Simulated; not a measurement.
## Molecular dynamics, with input and output: SiH$_{4}$ (part 1 of 5)

- system: SiH$_{4}$
- method: RKS CAM-B3LYP/def2-SVP

It belongs to a series of runs on one base structure; here: dynamics from the highest image of the converged band. Figures and captions count atoms from 1; the log counts them from 0 in places.

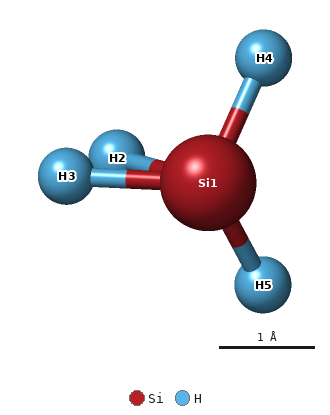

Fig. 1: The structure as given in the input (ball-and-stick view, seen at a tilt; atoms are numbered from 1 in the order of the input). Bond lengths as drawn: H–Si 1.49 to 1.65 Å.

### The input
```yaml
crystal:
  periodic: [false, false, false]
  atoms:
    - { symbol: Si, position_ang: [0.234293, 0.0, -0.47275] }
    - { symbol: H, position_ang: [0.594248, 0.0, 1.134866] }
    - { symbol: H, position_ang: [1.474359, 0.0, 0.424362] }
    - { symbol: H, position_ang: [-0.5481, 1.216699, -0.11629] }
    - { symbol: H, position_ang: [-0.548099, -1.216699, -0.11629] }
basis:
  gaussian: { orbitals: def2-SVP }
hamiltonian:
  xc: cam_b3lyp
md:
  timestep: 0.5
  n_steps: 200
  ensemble: nve
  temperature: 300.0
  initial_velocities: maxwell_boltzmann
  seed: 10315
```

Machine: 1 thread of Intel Xeon (Sapphire Rapids), 32 GiB of memory available, shared host.

Launched with:
```bash
dft run input.yaml --threads 1 --pin off --max-ram 2048MiB --backend cpu --events-out ev --progress --plain --runs-dir out
```

### The program's output
```
Engine: dft, x86_64-unknown-linux-gnu
Functional definition: CAM-B3LYP
  parameter alpha = 0.19
  parameter beta = 0.46
  parameter omega = 0.33/bohr
  parameter ac = 0.81
  exchange = (1 - alpha - beta)*b88_x + beta*b88_x_sr(omega) + alpha*exact_x + beta*exact_x_lr(omega)
  correlation = (1 - ac)*vwn5_c + ac*lyp_c
397 factors; integrals over basis functions are off by at most 3.4e-4 eV
174 factors; integrals over basis functions are off by at most 1.5e-6 eV
mean field evaluation 1: about -7937.0609 eV, gradient 5.7e0 eV
mean field evaluation 2: about -7937.1955 eV, gradient 1.6e0 eV
mean field evaluation 4: about -7937.2062 eV, gradient 4.0e-2 eV
mean field evaluation 8: about -7937.2057 eV, gradient 5.0e-4 eV
mean field -7937.20573955 eV, -291.6869308973 hartree, gradient 2.5e-5 eV, S^2 0.000000; 0 other end points of the search recorded, 0 dependent functions left out
the calculation of the forces begins
reference -7937.20583393 eV, -291.6869343654 hartree; 9, 9 occupied and 29, 29 virtual orbitals, 397 factors
md step     0: t =     0.00 fs  T =   300.0 K  F+E_penalty+E_count = -7937.20573955 eV  E_kin = 0.116334 eV  conserved = -7937.08940555 eV  (22 SCF iters)
these checks for a lower state are left out or cut short: starts, cluster_reference, orbital_swaps, neighbouring_geometries, increment
397 factors; integrals over basis functions are off by at most 3.4e-4 eV
174 factors; integrals over basis functions are off by at most 1.5e-6 eV
mean field evaluation 16: about -7937.2035 eV, gradient 1.1e-2 eV
mean field -7937.20349392 eV, -291.6868483718 hartree, gradient 1.4e-5 eV, S^2 0.000000; 0 other end points of the search recorded, 0 dependent functions left out
the calculation of the forces begins
reference -7937.20358817 eV, -291.6868518353 hartree; 9, 9 occupied and 29, 29 virtual orbitals, 397 factors
md step     1: t =     0.50 fs  T =   294.2 K  F+E_penalty+E_count = -7937.20349392 eV  E_kin = 0.114100 eV  conserved = -7937.08939437 eV  (21 SCF iters)
[... from here on the SCF iterations and repeated set-up lines of each step are left out, up to the last step ...]
md step     2: t =     1.00 fs  T =   277.9 K  F+E_penalty+E_count = -7937.19712606 eV  E_kin = 0.107783 eV  conserved = -7937.08934324 eV  (21 SCF iters)
md step     3: t =     1.50 fs  T =   253.3 K  F+E_penalty+E_count = -7937.18747784 eV  E_kin = 0.098220 eV  conserved = -7937.08925812 eV  (21 SCF iters)
md step     4: t =     2.00 fs  T =   223.7 K  F+E_penalty+E_count = -7937.17591571 eV  E_kin = 0.086763 eV  conserved = -7937.08915320 eV  (21 SCF iters)
md step     5: t =     2.50 fs  T =   193.6 K  F+E_penalty+E_count = -7937.16410598 eV  E_kin = 0.075057 eV  conserved = -7937.08904860 eV  (21 SCF iters)
md step     6: t =     3.00 fs  T =   166.9 K  F+E_penalty+E_count = -7937.15370086 eV  E_kin = 0.064735 eV  conserved = -7937.08896571 eV  (21 SCF iters)
md step     7: t =     3.50 fs  T =   147.2 K  F+E_penalty+E_count = -7937.14600612 eV  E_kin = 0.057085 eV  conserved = -7937.08892160 eV  (19 SCF iters)
md step     8: t =     4.00 fs  T =   136.1 K  F+E_penalty+E_count = -7937.14171757 eV  E_kin = 0.052794 eV  conserved = -7937.08892401 eV  (19 SCF iters)
md step     9: t =     4.50 fs  T =   133.7 K  F+E_penalty+E_count = -7937.14080117 eV  E_kin = 0.051832 eV  conserved = -7937.08896923 eV  (20 SCF iters)
md step    10: t =     5.00 fs  T =   138.0 K  F+E_penalty+E_count = -7937.14254918 eV  E_kin = 0.053506 eV  conserved = -7937.08904358 eV  (20 SCF iters)
md step    11: t =     5.50 fs  T =   146.1 K  F+E_penalty+E_count = -7937.14578983 eV  E_kin = 0.056662 eV  conserved = -7937.08912792 eV  (21 SCF iters)
md step    12: t =     6.00 fs  T =   154.7 K  F+E_penalty+E_count = -7937.14918395 eV  E_kin = 0.059981 eV  conserved = -7937.08920294 eV  (21 SCF iters)
md step    13: t =     6.50 fs  T =   160.6 K  F+E_penalty+E_count = -7937.15152595 eV  E_kin = 0.062272 eV  conserved = -7937.08925380 eV  (21 SCF iters)
md step    14: t =     7.00 fs  T =   161.7 K  F+E_penalty+E_count = -7937.15197867 eV  E_kin = 0.062706 eV  conserved = -7937.08927264 eV  (21 SCF iters)
md step    15: t =     7.50 fs  T =   157.2 K  F+E_penalty+E_count = -7937.15020314 eV  E_kin = 0.060945 eV  conserved = -7937.08925861 eV  (22 SCF iters)
md step    16: t =     8.00 fs  T =   147.4 K  F+E_penalty+E_count = -7937.14637954 eV  E_kin = 0.057163 eV  conserved = -7937.08921684 eV  (22 SCF iters)
md step    17: t =     8.50 fs  T =   134.1 K  F+E_penalty+E_count = -7937.14113778 eV  E_kin = 0.051983 eV  conserved = -7937.08915507 eV  (22 SCF iters)
md step    18: t =     9.00 fs  T =   119.5 K  F+E_penalty+E_count = -7937.13543337 eV  E_kin = 0.046351 eV  conserved = -7937.08908244 eV  (22 SCF iters)
md step    19: t =     9.50 fs  T =   106.7 K  F+E_penalty+E_count = -7937.13039853 eV  E_kin = 0.041390 eV  conserved = -7937.08900865 eV  (22 SCF iters)
md step    20: t =    10.00 fs  T =    98.6 K  F+E_penalty+E_count = -7937.12719304 eV  E_kin = 0.038251 eV  conserved = -7937.08894168 eV  (21 SCF iters)
md step    21: t =    10.50 fs  T =    98.0 K  F+E_penalty+E_count = -7937.12687565 eV  E_kin = 0.037988 eV  conserved = -7937.08888768 eV  (22 SCF iters)
md step    22: t =    11.00 fs  T =   106.9 K  F+E_penalty+E_count = -7937.13030434 eV  E_kin = 0.041454 eV  conserved = -7937.08885065 eV  (22 SCF iters)
md step    23: t =    11.50 fs  T =   127.0 K  F+E_penalty+E_count = -7937.13807136 eV  E_kin = 0.049239 eV  conserved = -7937.08883232 eV  (22 SCF iters)
md step    24: t =    12.00 fs  T =   159.0 K  F+E_penalty+E_count = -7937.15047565 eV  E_kin = 0.061644 eV  conserved = -7937.08883206 eV  (22 SCF iters)
md step    25: t =    12.50 fs  T =   202.9 K  F+E_penalty+E_count = -7937.16753460 eV  E_kin = 0.078688 eV  conserved = -7937.08884677 eV  (22 SCF iters)
md step    26: t =    13.00 fs  T =   258.3 K  F+E_penalty+E_count = -7937.18903656 eV  E_kin = 0.100166 eV  conserved = -7937.08887081 eV  (21 SCF iters)
md step    27: t =    13.50 fs  T =   324.3 K  F+E_penalty+E_count = -7937.21463411 eV  E_kin = 0.125738 eV  conserved = -7937.08889619 eV  (21 SCF iters)
md step    28: t =    14.00 fs  T =   399.9 K  F+E_penalty+E_count = -7937.24397421 eV  E_kin = 0.155062 eV  conserved = -7937.08891223 eV  (21 SCF iters)
md step    29: t =    14.50 fs  T =   484.7 K  F+E_penalty+E_count = -7937.27686043 eV  E_kin = 0.187951 eV  conserved = -7937.08890955 eV  (21 SCF iters)
md step    30: t =    15.00 fs  T =   579.0 K  F+E_penalty+E_count = -7937.31341807 eV  E_kin = 0.224539 eV  conserved = -7937.08887874 eV  (21 SCF iters)
md step    31: t =    15.50 fs  T =   684.5 K  F+E_penalty+E_count = -7937.35424161 eV  E_kin = 0.265428 eV  conserved = -7937.08881381 eV  (21 SCF iters)
md step    32: t =    16.00 fs  T =   804.0 K  F+E_penalty+E_count = -7937.40048043 eV  E_kin = 0.311765 eV  conserved = -7937.08871578 eV  (20 SCF iters)
md step    33: t =    16.50 fs  T =   941.8 K  F+E_penalty+E_count = -7937.45381944 eV  E_kin = 0.365225 eV  conserved = -7937.08859461 eV  (22 SCF iters)
md step    34: t =    17.00 fs  T =  1103.3 K  F+E_penalty+E_count = -7937.51632486 eV  E_kin = 0.427856 eV  conserved = -7937.08846925 eV  (22 SCF iters)
md step    35: t =    17.50 fs  T =  1294.0 K  F+E_penalty+E_count = -7937.59015406 eV  E_kin = 0.501789 eV  conserved = -7937.08836548 eV  (22 SCF iters)
md step    36: t =    18.00 fs  T =  1518.5 K  F+E_penalty+E_count = -7937.67716742 eV  E_kin = 0.588857 eV  conserved = -7937.08831092 eV  (22 SCF iters)
md step    37: t =    18.50 fs  T =  1779.9 K  F+E_penalty+E_count = -7937.77851926 eV  E_kin = 0.690190 eV  conserved = -7937.08832876 eV  (21 SCF iters)
md step    38: t =    19.00 fs  T =  2078.2 K  F+E_penalty+E_count = -7937.89432257 eV  E_kin = 0.805890 eV  conserved = -7937.08843229 eV  (22 SCF iters)
md step    39: t =    19.50 fs  T =  2410.8 K  F+E_penalty+E_count = -7938.02346809 eV  E_kin = 0.934846 eV  conserved = -7937.08862227 eV  (20 SCF iters)
md step    40: t =    20.00 fs  T =  2771.5 K  F+E_penalty+E_count = -7938.16363493 eV  E_kin = 1.074747 eV  conserved = -7937.08888772 eV  (19 SCF iters)
md step    41: t =    20.50 fs  T =  3152.0 K  F+E_penalty+E_count = -7938.31147734 eV  E_kin = 1.222268 eV  conserved = -7937.08920959 eV  (20 SCF iters)
md step    42: t =    21.00 fs  T =  3541.6 K  F+E_penalty+E_count = -7938.46293015 eV  E_kin = 1.373365 eV  conserved = -7937.08956513 eV  (20 SCF iters)
md step    43: t =    21.50 fs  T =  3929.1 K  F+E_penalty+E_count = -7938.61356100 eV  E_kin = 1.523629 eV  conserved = -7937.08993164 eV  (20 SCF iters)
md step    44: t =    22.00 fs  T =  4303.0 K  F+E_penalty+E_count = -7938.75891019 eV  E_kin = 1.668623 eV  conserved = -7937.09028691 eV  (20 SCF iters)
md step    45: t =    22.50 fs  T =  4652.6 K  F+E_penalty+E_count = -7938.89479423 eV  E_kin = 1.804180 eV  conserved = -7937.09061378 eV  (20 SCF iters)
md step    46: t =    23.00 fs  T =  4968.4 K  F+E_penalty+E_count = -7939.01754433 eV  E_kin = 1.926648 eV  conserved = -7937.09089681 eV  (19 SCF iters)
md step    47: t =    23.50 fs  T =  5242.8 K  F+E_penalty+E_count = -7939.12418454 eV  E_kin = 2.033059 eV  conserved = -7937.09112560 eV  (19 SCF iters)
md step    48: t =    24.00 fs  T =  5470.2 K  F+E_penalty+E_count = -7939.21253252 eV  E_kin = 2.121236 eV  conserved = -7937.09129623 eV  (19 SCF iters)
md step    49: t =    24.50 fs  T =  5647.0 K  F+E_penalty+E_count = -7939.28122009 eV  E_kin = 2.189811 eV  conserved = -7937.09140945 eV  (19 SCF iters)
md step    50: t =    25.00 fs  T =  5771.8 K  F+E_penalty+E_count = -7939.32964345 eV  E_kin = 2.238172 eV  conserved = -7937.09147129 eV  (19 SCF iters)
md step    51: t =    25.50 fs  T =  5844.5 K  F+E_penalty+E_count = -7939.35785120 eV  E_kin = 2.266361 eV  conserved = -7937.09148997 eV  (19 SCF iters)
md step    52: t =    26.00 fs  T =  5866.5 K  F+E_penalty+E_count = -7939.36640169 eV  E_kin = 2.274926 eV  conserved = -7937.09147527 eV  (19 SCF iters)
md step    53: t =    26.50 fs  T =  5840.4 K  F+E_penalty+E_count = -7939.35621334 eV  E_kin = 2.264777 eV  conserved = -7937.09143586 eV  (19 SCF iters)
md step    54: t =    27.00 fs  T =  5768.9 K  F+E_penalty+E_count = -7939.32843017 eV  E_kin = 2.237050 eV  conserved = -7937.09138030 eV  (19 SCF iters)
md step    55: t =    27.50 fs  T =  5655.2 K  F+E_penalty+E_count = -7939.28430206 eV  E_kin = 2.192987 eV  conserved = -7937.09131543 eV  (19 SCF iters)
md step    56: t =    28.00 fs  T =  5502.7 K  F+E_penalty+E_count = -7939.22508875 eV  E_kin = 2.133842 eV  conserved = -7937.09124718 eV  (19 SCF iters)
md step    57: t =    28.50 fs  T =  5314.4 K  F+E_penalty+E_count = -7939.15198332 eV  E_kin = 2.060804 eV  conserved = -7937.09117974 eV  (19 SCF iters)
md step    58: t =    29.00 fs  T =  5092.9 K  F+E_penalty+E_count = -7939.06605863 eV  E_kin = 1.974942 eV  conserved = -7937.09111625 eV  (19 SCF iters)
md step    59: t =    29.50 fs  T =  4840.8 K  F+E_penalty+E_count = -7938.96823726 eV  E_kin = 1.877180 eV  conserved = -7937.09105742 eV  (19 SCF iters)
md step    60: t =    30.00 fs  T =  4560.0 K  F+E_penalty+E_count = -7938.85929691 eV  E_kin = 1.768295 eV  conserved = -7937.09100210 eV  (19 SCF iters)
md step    61: t =    30.50 fs  T =  4252.3 K  F+E_penalty+E_count = -7938.73991265 eV  E_kin = 1.648967 eV  conserved = -7937.09094516 eV  (20 SCF iters)
md step    62: t =    31.00 fs  T =  3919.4 K  F+E_penalty+E_count = -7938.61074719 eV  E_kin = 1.519867 eV  conserved = -7937.09088026 eV  (20 SCF iters)
md step    63: t =    31.50 fs  T =  3563.3 K  F+E_penalty+E_count = -7938.47258080 eV  E_kin = 1.381783 eV  conserved = -7937.09079805 eV  (21 SCF iters)
md step    64: t =    32.00 fs  T =  3186.9 K  F+E_penalty+E_count = -7938.32648897 eV  E_kin = 1.235803 eV  conserved = -7937.09068570 eV  (21 SCF iters)
md step    65: t =    32.50 fs  T =  2794.2 K  F+E_penalty+E_count = -7938.17407191 eV  E_kin = 1.083544 eV  conserved = -7937.09052815 eV  (20 SCF iters)
md step    66: t =    33.00 fs  T =  2391.6 K  F+E_penalty+E_count = -7938.01772685 eV  E_kin = 0.927421 eV  conserved = -7937.09030613 eV  (20 SCF iters)
md step    67: t =    33.50 fs  T =  1988.1 K  F+E_penalty+E_count = -7937.86095191 eV  E_kin = 0.770949 eV  conserved = -7937.09000319 eV  (21 SCF iters)
md step    68: t =    34.00 fs  T =  1596.3 K  F+E_penalty+E_count = -7937.70861329 eV  E_kin = 0.619005 eV  conserved = -7937.08960829 eV  (20 SCF iters)
md step    69: t =    34.50 fs  T =  1232.6 K  F+E_penalty+E_count = -7937.56710667 eV  E_kin = 0.477983 eV  conserved = -7937.08912330 eV  (21 SCF iters)
md step    70: t =    35.00 fs  T =   917.4 K  F+E_penalty+E_count = -7937.44430521 eV  E_kin = 0.355736 eV  conserved = -7937.08856957 eV  (21 SCF iters)
md step    71: t =    35.50 fs  T =   673.5 K  F+E_penalty+E_count = -7937.34917864 eV  E_kin = 0.261185 eV  conserved = -7937.08799409 eV  (21 SCF iters)
md step    72: t =    36.00 fs  T =   524.8 K  F+E_penalty+E_count = -7937.29098993 eV  E_kin = 0.203517 eV  conserved = -7937.08747330 eV  (21 SCF iters)
md step    73: t =    36.50 fs  T =   492.4 K  F+E_penalty+E_count = -7937.27805168 eV  E_kin = 0.190947 eV  conserved = -7937.08710439 eV  (21 SCF iters)
md step    74: t =    37.00 fs  T =   591.1 K  F+E_penalty+E_count = -7937.31618745 eV  E_kin = 0.229203 eV  conserved = -7937.08698459 eV  (21 SCF iters)
md step    75: t =    37.50 fs  T =   825.3 K  F+E_penalty+E_count = -7937.40723147 eV  E_kin = 0.320050 eV  conserved = -7937.08718132 eV  (21 SCF iters)
md step    76: t =    38.00 fs  T =  1187.1 K  F+E_penalty+E_count = -7937.54802743 eV  E_kin = 0.460323 eV  conserved = -7937.08770397 eV  (20 SCF iters)
md step    77: t =    38.50 fs  T =  1655.2 K  F+E_penalty+E_count = -7937.73033927 eV  E_kin = 0.641846 eV  conserved = -7937.08849288 eV  (20 SCF iters)
md step    78: t =    39.00 fs  T =  2198.1 K  F+E_penalty+E_count = -7937.94181958 eV  E_kin = 0.852385 eV  conserved = -7937.08943479 eV  (20 SCF iters)
md step    79: t =    39.50 fs  T =  2778.4 K  F+E_penalty+E_count = -7938.16779615 eV  E_kin = 1.077401 eV  conserved = -7937.09039479 eV  (20 SCF iters)
md step    80: t =    40.00 fs  T =  3357.9 K  F+E_penalty+E_count = -7938.39337362 eV  E_kin = 1.302120 eV  conserved = -7937.09125333 eV  (20 SCF iters)
md step    81: t =    40.50 fs  T =  3902.7 K  F+E_penalty+E_count = -7938.60530149 eV  E_kin = 1.513373 eV  conserved = -7937.09192807 eV  (20 SCF iters)
md step    82: t =    41.00 fs  T =  4386.2 K  F+E_penalty+E_count = -7938.79325432 eV  E_kin = 1.700875 eV  conserved = -7937.09237957 eV  (20 SCF iters)
md step    83: t =    41.50 fs  T =  4790.9 K  F+E_penalty+E_count = -7938.95042306 eV  E_kin = 1.857816 eV  conserved = -7937.09260736 eV  (20 SCF iters)
md step    84: t =    42.00 fs  T =  5108.2 K  F+E_penalty+E_count = -7939.07349940 eV  E_kin = 1.980859 eV  conserved = -7937.09263992 eV  (19 SCF iters)
md step    85: t =    42.50 fs  T =  5337.3 K  F+E_penalty+E_count = -7939.16223228 eV  E_kin = 2.069713 eV  conserved = -7937.09251880 eV  (19 SCF iters)
md step    86: t =    43.00 fs  T =  5483.7 K  F+E_penalty+E_count = -7939.21875705 eV  E_kin = 2.126466 eV  conserved = -7937.09229111 eV  (19 SCF iters)
md step    87: t =    43.50 fs  T =  5556.9 K  F+E_penalty+E_count = -7939.24684547 eV  E_kin = 2.154843 eV  conserved = -7937.09200251 eV  (19 SCF iters)
md step    88: t =    44.00 fs  T =  5568.9 K  F+E_penalty+E_count = -7939.25119125 eV  E_kin = 2.159500 eV  conserved = -7937.09169146 eV  (19 SCF iters)
md step    89: t =    44.50 fs  T =  5532.6 K  F+E_penalty+E_count = -7939.23680011 eV  E_kin = 2.145413 eV  conserved = -7937.09138676 eV  (19 SCF iters)
md step    90: t =    45.00 fs  T =  5460.3 K  F+E_penalty+E_count = -7939.20851482 eV  E_kin = 2.117404 eV  conserved = -7937.09111048 eV  (19 SCF iters)
md step    91: t =    45.50 fs  T =  5363.3 K  F+E_penalty+E_count = -7939.17066615 eV  E_kin = 2.079791 eV  conserved = -7937.09087552 eV  (19 SCF iters)
md step    92: t =    46.00 fs  T =  5250.8 K  F+E_penalty+E_count = -7939.12685116 eV  E_kin = 2.036162 eV  conserved = -7937.09068946 eV  (19 SCF iters)
md step    93: t =    46.50 fs  T =  5129.8 K  F+E_penalty+E_count = -7939.07980646 eV  E_kin = 1.989252 eV  conserved = -7937.09055466 eV  (18 SCF iters)
md step    94: t =    47.00 fs  T =  5005.1 K  F+E_penalty+E_count = -7939.03135967 eV  E_kin = 1.940890 eV  conserved = -7937.09046994 eV  (19 SCF iters)
md step    95: t =    47.50 fs  T =  4879.1 K  F+E_penalty+E_count = -7938.98243675 eV  E_kin = 1.892005 eV  conserved = -7937.09043211 eV  (19 SCF iters)
md step    96: t =    48.00 fs  T =  4751.8 K  F+E_penalty+E_count = -7938.93310801 eV  E_kin = 1.842672 eV  conserved = -7937.09043574 eV  (19 SCF iters)
md step    97: t =    48.50 fs  T =  4621.7 K  F+E_penalty+E_count = -7938.88266556 eV  E_kin = 1.792190 eV  conserved = -7937.09047604 eV  (19 SCF iters)
md step    98: t =    49.00 fs  T =  4484.9 K  F+E_penalty+E_count = -7938.82971244 eV  E_kin = 1.739165 eV  conserved = -7937.09054754 eV  (19 SCF iters)
md step    99: t =    49.50 fs  T =  4336.5 K  F+E_penalty+E_count = -7938.77226736 eV  E_kin = 1.681623 eV  conserved = -7937.09064427 eV  (19 SCF iters)
md step   100: t =    50.00 fs  T =  4170.2 K  F+E_penalty+E_count = -7938.70789158 eV  E_kin = 1.617132 eV  conserved = -7937.09075941 eV  (19 SCF iters)
md step   101: t =    50.50 fs  T =  3979.0 K  F+E_penalty+E_count = -7938.63385739 eV  E_kin = 1.542977 eV  conserved = -7937.09088070 eV  (19 SCF iters)
md step   102: t =    51.00 fs  T =  3755.8 K  F+E_penalty+E_count = -7938.54740770 eV  E_kin = 1.456420 eV  conserved = -7937.09098732 eV  (19 SCF iters)
md step   103: t =    51.50 fs  T =  3494.5 K  F+E_penalty+E_count = -7938.44615799 eV  E_kin = 1.355114 eV  conserved = -7937.09104436 eV  (19 SCF iters)
md step   104: t =    52.00 fs  T =  3191.8 K  F+E_penalty+E_count = -7938.32870387 eV  E_kin = 1.237703 eV  conserved = -7937.09100083 eV  (20 SCF iters)
md step   105: t =    52.50 fs  T =  2848.7 K  F+E_penalty+E_count = -7938.19545948 eV  E_kin = 1.104666 eV  conserved = -7937.09079381 eV  (20 SCF iters)
md step   106: t =    53.00 fs  T =  2473.8 K  F+E_penalty+E_count = -7938.04964053 eV  E_kin = 0.959277 eV  conserved = -7937.09036326 eV  (19 SCF iters)
md step   107: t =    53.50 fs  T =  2084.7 K  F+E_penalty+E_count = -7937.89810318 eV  E_kin = 0.808409 eV  conserved = -7937.08969387 eV  (19 SCF iters)
md step   108: t =    54.00 fs  T =  1708.6 K  F+E_penalty+E_count = -7937.75144120 eV  E_kin = 0.662579 eV  conserved = -7937.08886253 eV  (20 SCF iters)
md step   109: t =    54.50 fs  T =  1378.6 K  F+E_penalty+E_count = -7937.62265265 eV  E_kin = 0.534591 eV  conserved = -7937.08806188 eV  (20 SCF iters)
md step   110: t =    55.00 fs  T =  1125.7 K  F+E_penalty+E_count = -7937.52409576 eV  E_kin = 0.436541 eV  conserved = -7937.08755472 eV  (20 SCF iters)
md step   111: t =    55.50 fs  T =   969.4 K  F+E_penalty+E_count = -7937.46347918 eV  E_kin = 0.375928 eV  conserved = -7937.08755071 eV  (20 SCF iters)
md step   112: t =    56.00 fs  T =   909.4 K  F+E_penalty+E_count = -7937.44070908 eV  E_kin = 0.352632 eV  conserved = -7937.08807745 eV  (22 SCF iters)
md step   113: t =    56.50 fs  T =   924.5 K  F+E_penalty+E_count = -7937.44745797 eV  E_kin = 0.358509 eV  conserved = -7937.08894854 eV  (22 SCF iters)
md step   114: t =    57.00 fs  T =   980.1 K  F+E_penalty+E_count = -7937.46991446 eV  E_kin = 0.380052 eV  conserved = -7937.08986285 eV  (22 SCF iters)
```

Time and hardware: the CAM-B3LYP/def2-SVP dynamics run behind this (5 atoms in its input) needed 95 s of wall time on one thread of Intel Xeon Platinum 8488C (Sapphire Rapids). The machine was shared, so the time is rough. The program was a development build.
